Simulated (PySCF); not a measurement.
# C5H9B (SMILES CBC=C=CC): what the fields show

| atom | x (Å) | y (Å) | z (Å) |
| --- | --- | --- | --- |
| C | -2.1572 | -0.0273 | 0.4511 |
| B | -1.8939 | 0.3571 | -1.0523 |
| C | -0.4997 | 0.1968 | -1.6919 |
| C | 0.5426 | -0.2591 | -1.0435 |
| C | 1.5398 | -0.7020 | -0.3463 |
| C | 2.4706 | 0.1666 | 0.4498 |
| H | -2.9592 | -0.7617 | 0.5253 |
| H | -1.2882 | -0.4286 | 0.9670 |
| H | -2.5047 | 0.8415 | 1.0104 |
| H | -2.7742 | 0.7825 | -1.7028 |
| H | -0.3503 | 0.4705 | -2.7327 |
| H | 1.7479 | -1.7649 | -0.3219 |
| H | 2.4276 | -0.1094 | 1.5037 |
| H | 3.4966 | 0.0317 | 0.1074 |
| H | 2.1981 | 1.2142 | 0.3491 |

Geometry: GFN2-xTB.

Computed with CAM-B3LYP/def2-SVPD, SCF density, gas phase in PySCF 2.14.0.

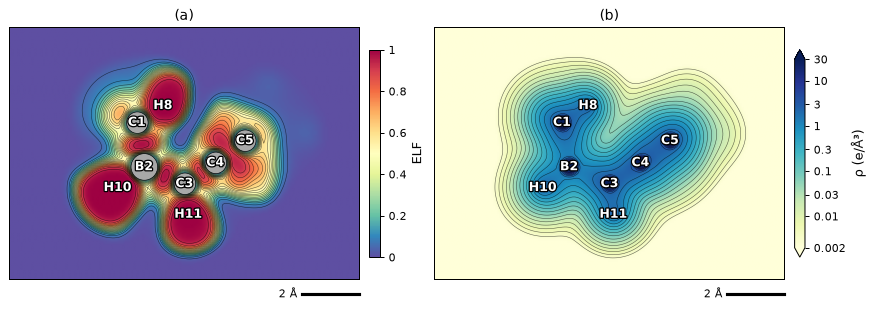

Figure 1. (a) ELF; (b) electron density on the plane of atoms B2, C3 and H11. Grey discs cover the atomic cores in the ELF map.

### Read the bonding off the picture.

Atoms in the plane: C, B and H.
C–C (1.29 Å): ρ at the midpoint is about 2.4 e/Å³; the ELF peaks at about 0.90 between the atoms; a short, multiple covalent bond.
C–B (1.54 Å): the density is about 1.5 e/Å³ at the midpoint; the ELF peaks at about 1 between the atoms: a shared electron pair.
C–H (1.09 Å): ρ is about 1.9 e/Å³ halfway; the ELF climbs to about 1 towards the hydrogen, as it does in any bond to H (a covalent bond by its length).
B–H (1.17 Å): ρ at the midpoint is about 1.3 e/Å³; the ELF climbs to about 1 towards the hydrogen; a covalent bond by its length.

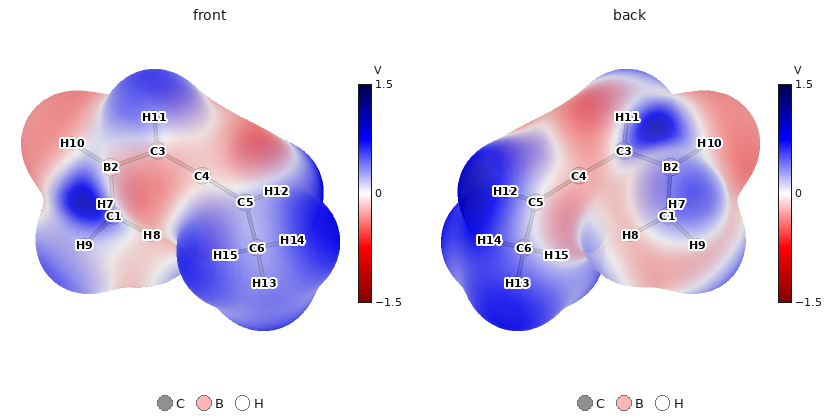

Figure 2. The molecular electrostatic potential painted on the density surface at 0.002 e/bohr³, seen from the front and from behind; the colour scale runs from red (negative) to blue (positive).

### Where is the surface potential most negative and most positive?

The most negative region (about −0.5 V) lies over the π face of C3, C4 and C5, the most positive (about +1.0 V) over B2 and H12.

The TDDFT CAM-B3LYP/def2-SVPD run behind this (15 atoms in its input) needed 60 s (wall time) on one thread of Arm Neoverse N1, with a peak memory of 0.86 GiB. The host was shared with other jobs.
